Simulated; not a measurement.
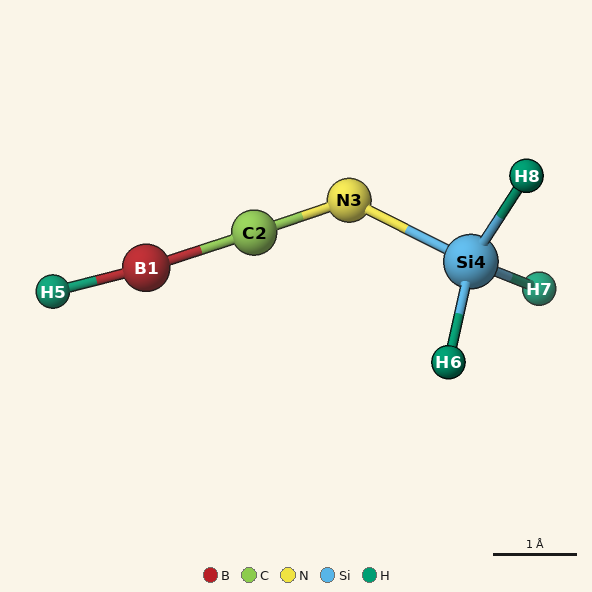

Computed geometry: PBE0-D4/def2-TZVP optimisation. No frequency run is at hand to confirm it as a minimum.

Give these bond angles: C2–B1–H5, B1–C2–N3, C2–N3–Si4, N3–Si4–H6, N3–Si4–H7, H6–Si4–H7, H7–Si4–H8.

```tsv
angle	degrees
C2–B1–H5	175.5
B1–C2–N3	179.2
C2–N3–Si4	126.7
N3–Si4–H6	112.5
N3–Si4–H7	106.1
H6–Si4–H7	110.9
H7–Si4–H8	110.1
```

The PBE-D4/def2-TZVPP run behind this (8 atoms in its input) took 3.4 s (wall time) on 2 threads of Arm Neoverse V1. The host was shared with other jobs. The program was a development build.
